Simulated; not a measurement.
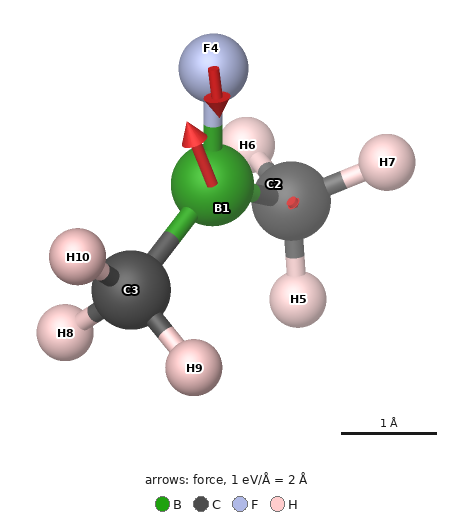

Starting geometry of C2H6BF with the computed forces as red arrows. The picture is a ball-and-stick view, seen from a free direction.

It is one of the separated products of a reaction.

The calculation used RKS PBE0-D4/def2-TZVP. Set-up: force threshold 0.005 eV/Å; at most 200 steps.

Is this structure relaxed? If not, where do the atoms go?

It isn't relaxed: the largest force vector, on B1, is 0.40 eV/Å. The final displacements have little in common with the starting forces (cosine between the two patterns 0.04). After 17 accepted moves (22 points after the start) the energy has fallen by 0.10 kcal/mol. Largest force component: 0.38 eV/Å at the start, 0.0035 eV/Å at the end. The line search rejected the trial steps at points 5, 7, 8, 11, 16 of the run, counted from 0. The atom that moves furthest after the best rigid fit is F4 (0.41 Å). Largest moves by element: F 0.41 Å, H 0.28 Å, B 0.11 Å, C 0.06 Å. Near-neighbour distances that change, for instance: B1–F4 1.346 → 1.338 Å. Among the angles between lasting bonds that change: B1–C3–H8 110.5° → 112.8°. Among other motions, groups turn about B1–C2 by about 25°, B1–C3 by about 25°.

The PBE0-D4/def2-TZVP relaxation behind this (10 atoms in its input) took 14 s on one NVIDIA H100 GPU, with 4 threads of AMD EPYC 7R13. The command was `dft run in.yaml --threads 4 --pin off --events-out ev --progress --plain --max-ram 41984MiB --backend cuda --devices 0, --max-vram 37GiB`. The host and GPU were shared, and the program was a development build.
